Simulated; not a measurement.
# One crystal, many levels of theory: PtSSe/PtSSe (1T multilayer), part 2 of 2

Wanted: a ladder of band gaps for PtSSe/PtSSe (1T multilayer), from density functionals to G0W0.

Density functionals, hybrids and G0W0, plane waves, PAW. Known limits of the many-body steps: finite bands, screening cutoff and k mesh; no spin-orbit coupling in G0W0; no spin polarisation; screening cutoff under 40 eV in some runs.

So far. Step 4 (HSE06 on the 6×6×1 mesh): Over mesh and listed points the gap is 0.771 eV, from k = (0.067, 0.067, 0.000) to k = (0.333, 0.333, 0.000). The least direct gap found is 1.390 eV, at k = (0.100, 0.100, 0.000). On the 6×6×1 mesh alone the same run gives 0.931 eV, so that mesh misses an edge of HSE06: 0.931 − 0.771 = +0.160 eV. HSE06 against LDA: 0.771 − 0.241 = +0.530 eV. The runs also differ in occupations, so how much of this comes from the functional alone is not known.

In doubt: masses and optical values from hybrid runs of this build are listed as unsure (step 6), which bears on the screening that GW takes from such a start.

**6. G0W0@HSE06, 6×6×1 mesh, 235 empty bands, screening to 39 eV, PAW set soft_1 files**

This step: G0W0 on HSE06, plane waves, PAW; PAW set soft_1.

The input, input.yaml:

```yaml
crystal:
  lattice:
    - [3.6212747988, 0.0, 0.0]
    - [-1.8106373994, 3.1361159698, 0.0]
    - [0.0, 0.0, 37.5]
  atoms:
    - { symbol: Pt, position: [0.0, 0.0, 0.4401259127] }
    - { symbol: S, position: [0.3333333333, 0.6666666667, 0.4712004562] }
    - { symbol: Se, position: [0.6666666667, 0.3333333333, 0.4048897568] }
    - { symbol: Pt, position: [0.0, 0.0, 0.5635511415] }
    - { symbol: S, position: [0.3333333333, 0.6666666667, 0.5951102432] }
    - { symbol: Se, position: [0.6666666667, 0.3333333333, 0.5292651215] }
  periodic: [true, true, false]
kpoints:
  mp_grid: { grid: [6, 6, 1] }
hamiltonian:
  xc: hse06
  pseudopotentials: { kind: paw, paw: { folder: soft_1 } }
scf:
  occupations: { method: fixed }
gw:
  n_empty_bands: 235
  ecut_chi: 39
  qp_bands: [v2, c2]
  qp_kpoints: band_edges
  screening: { model: contour_deformation }
```

The run is started by

```
$ dft run input.yaml --threads 4 --pin off --max-ram 17510MiB --backend cpu --events-out ev --progress --plain --runs-dir out
```

Numbers of over 12 decimals in the logs are rounded to 6 here.

The log of the run:

```text
[...]
Crystal: 6 atoms, lattice volume = 425.878 Å³
Basis set: ecut = 420 eV, 8225 PW (Γ)
Bands: 48, of which v1, the nominal top of the filled ones, is band 40 counted from 1 (39 counted from 0)
Symmetry: 6 space group operations
[...]
k-points: 7 of 36 (time reversal used)
[...]
1    41     -3.9983   -16.3930    -2.3241   -19.4901  0.7659    -3.2086    -3.2253  root
     1    42     -3.5565   -16.2265    -2.5168   -19.5469  0.7572    -2.7319    -2.7530  root
[...]
6    39     -7.7818   -23.6596     3.1058   -21.1843  0.7429    -7.1618    -7.1512  root
     6    40     -7.4123   -24.0837     3.2962   -21.4207  0.7342    -6.7904    -6.7790  root
     6    41     -4.6413   -16.5640    -2.5988   -19.9201  0.7650    -3.8687    -3.8840  root
     6    42     -3.9865   -17.1128    -2.7137   -20.6413  0.7623    -3.1520    -3.1717  root
[key lines of the parts left out:]
Free energy (F): -37802.058570 eV
Fermi energy:    -5.572699 eV
```

The job ended after 8 min (4 threads of Arm Neoverse V2, shared host; peak memory 12 GiB; 30 min of CPU time).

This step gave:

- bands summed: 275
- plane waves in the screening matrix: 213
- G0W0 gap over the corrected points: 1.295 eV
- k of the valence top: 0, 0, 0
- k of the conduction bottom: 0.3333, 0.3333, 0
- starting gap on the mesh: 0.9314 eV
- Z at the valence top: 0.7684
- Z at the conduction bottom: 0.7650
- least direct G0W0 gap over the corrected points: 2.087 eV

Over 6 of 7 irreducible mesh points the G0W0 gap is 1.295 eV, from k = Γ to k = (0.333, 0.333, 0.000). The HSE06 gap of this run on the mesh is 0.931 eV. The two states that bound the G0W0 gap lie that far apart at the start, so the correction of the gap is 1.295 − 0.931 = +0.364 eV. G0W0@HSE06 against G0W0@LDA with 546 bands: 1.295 − 1.042 = +0.253 eV. The runs also differ in empty bands (506 and 235) and screening cutoff (eV) (65.0 and 39), so how much of this comes from the start alone is not known. The program's warnings for this run: metallic iterate.

**7. All levels together**

Each gap is the least one over the points named; times are wall times on shared hosts, not benchmarks. A G0W0 time includes the run's own self-consistent start. Runs with listed points see these and the mesh alone, so an edge that moves elsewhere is missed. Rows marked * are further runs, not shown as steps, whose inputs differ from the G0W0 step on the same start in the columns given; solver thresholds can differ too.

| level | mesh | files, cutoff | bands summed, screening | points | gap (eV) | valence top | conduction bottom | least direct gap (eV) | time |
| --- | --- | --- | --- | --- | --- | --- | --- | --- | --- |
| LDA | 6×6×1 | soft_1 PAW, 420 eV | - | mesh and path | 0.241 | (0.067, 0.067, 0.000) | (0.333, 0.333, 0.000) | 0.845 | 12 s |
| LDA+SOC | 6×6×1 | soft_1 PAW, 420 eV | - | mesh and listed points | 0.218 | (0.067, 0.067, 0.000) | (0.333, 0.333, 0.000) | 0.775 | 51 s |
| HSE06 | 6×6×1 | soft_1 PAW, 420 eV | - | mesh and listed points | 0.771 | (0.067, 0.067, 0.000) | (0.333, 0.333, 0.000) | 1.390 | 3.1 min |
| G0W0@LDA* | 6×6×1 | soft_1 PAW, 420 eV | 248, 36 eV | 6 of 7 irreducible mesh points | 0.987 | Γ | (0.333, 0.333, 0.000) | 1.738 | 2 min |
| G0W0@LDA | 6×6×1 | soft_1 PAW, 420 eV | 546, 65 eV | 6 of 7 irreducible mesh points | 1.042 | Γ | (0.333, 0.333, 0.000) | 1.768 | 11 min |
| G0W0@HSE06 | 6×6×1 | soft_1 PAW, 420 eV | 275, 39 eV | 6 of 7 irreducible mesh points | 1.295 | Γ | (0.333, 0.333, 0.000) | 2.087 | 8 min |

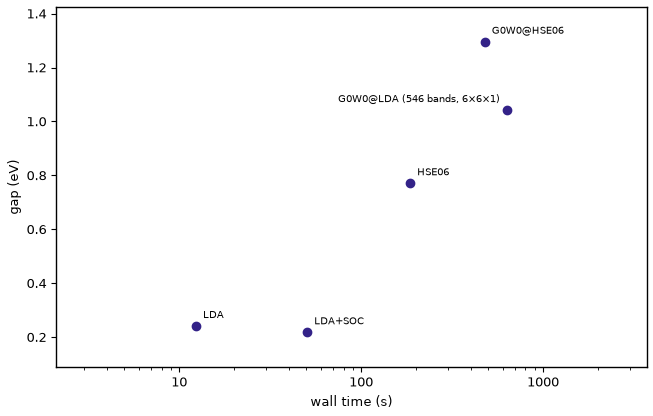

Gap against wall time for the runs shown as steps.

**8. Summary of results**

```yaml
lda_over_mesh_and_path: 0.241 eV
lda_soc_over_mesh_and_listed_points: 0.218 eV
hse06_over_mesh_and_listed_points: 0.771 eV
g0w0_lda_546_bands_6x6x1_over_6_of_7_irreducible_mesh_points: 1.042 eV
g0w0_hse06_over_6_of_7_irreducible_mesh_points: 1.295 eV
known_limits: finite bands, screening cutoff and k mesh; no spin-orbit coupling in G0W0; no spin polarisation; screening cutoff under 40 eV in some runs
```

What this shows: The rows run from 0.218 eV (LDA+SOC) to 1.295 eV (G0W0@HSE06). They differ in bands and screening cutoff of G0W0 and the points over which the gap was sought as well as in level, so only pairs that share these are like for like. LDA+SOC against LDA: 0.218 − 0.241 = −0.023 eV, with the same mesh, set of files (read in its fully relativistic form for the spin-orbit run) and cutoff, and both edges at the same k points. The spin-orbit run sees mesh and listed points alone, so its gap is an upper bound: the coupling can move an edge off these points, the more so as this crystal has no centre of inversion, and the change over the zone, its sign included where it is small, is not known. G0W0@LDA (546 bands, 6×6×1) moves the gap of its own start on the mesh by 1.042 − 0.499 = +0.543 eV, between the same two levels. Over mesh and path, LDA puts the valence top at k = (0.067, 0.067, 0.000), where no G0W0 correction was computed. The G0W0 gap over the whole zone is therefore not known from this run; at its settings it can only be equal to or under the 1.042 eV found, and no correction is carried over from another point. For the start itself the gap is 0.241 eV over mesh and path and 0.499 eV on the mesh of the G0W0 run, in runs that differ in occupations. G0W0@HSE06 moves the gap of its own start on the mesh by 1.295 − 0.931 = +0.364 eV, between the same two levels. Over mesh and listed points, HSE06 puts the valence top at k = (0.067, 0.067, 0.000), where no G0W0 correction was computed. The G0W0 gap over the whole zone is therefore not known from this run; at its settings it can only be equal to or under the 1.295 eV found, and no correction is carried over from another point. For the start itself the gap is 0.771 eV over mesh and listed points and 0.931 eV on the mesh of the G0W0 run. What spin-orbit coupling does to the G0W0 levels was not computed, so no sum with the G0W0 gap is formed. For G0W0@LDA: from 248 bands and 36 eV to 546 bands and 65 eV the gap moves by 1.042 − 0.987 = +0.055 eV; bands and screening cutoff rise together, so their parts are not told apart. Two runs can't test a law of convergence, so the limit is not known. The other G0W0 rows are shown at one basis each (275 bands), so their distance from the limit is not known here. For G0W0@LDA (546 bands, 6×6×1): the program's warnings for this run: metallic iterate. For G0W0@HSE06: the program's warnings for this run: metallic iterate. For the further run with 248 bands on the 6×6×1 mesh, the program warns: metallic iterate. The G0W0 runs are scalar-relativistic. The runs have no spin polarisation, and the cell holds Pt; whether a magnetic state lies lower is not shown here. Where d states form a band edge, one-shot GW is known to depend on its start; the orbital character of the edges was not analysed here. No pair of G0W0 runs that differ in the mesh alone is shown (6×6×1 is a supercell whose nearest images lie 22 Å apart), so the error from the mesh is not known here. G0W0 is shown with one set of atomic data (soft_1 PAW), so the error from the files is not known here. A screening cutoff under 40 eV is crude: G0W0@HSE06 with 275 bands at 39 eV and G0W0@LDA with 248 bands at 36 eV.

[Paths, hosts, dates, memory and timing lines, banners, echoed tables and standing remarks are left out of the program output.]

[Logs are printed without paths, hosts, clocks, repeated set-up lines and the standing remarks that a program may print on its own settings, such as how far it seeks lower states.]

[Runs of the session that timed out or met a known fault of the program may be left out.]

[Cells called generated may have been cut or substituted from an entry of the Crystallography Open Database or the Materials Project.]

[Hosts, paths, dates, database ids (printed as entryN), source tags and the programs' standing remarks are cut or masked in the printed files.]
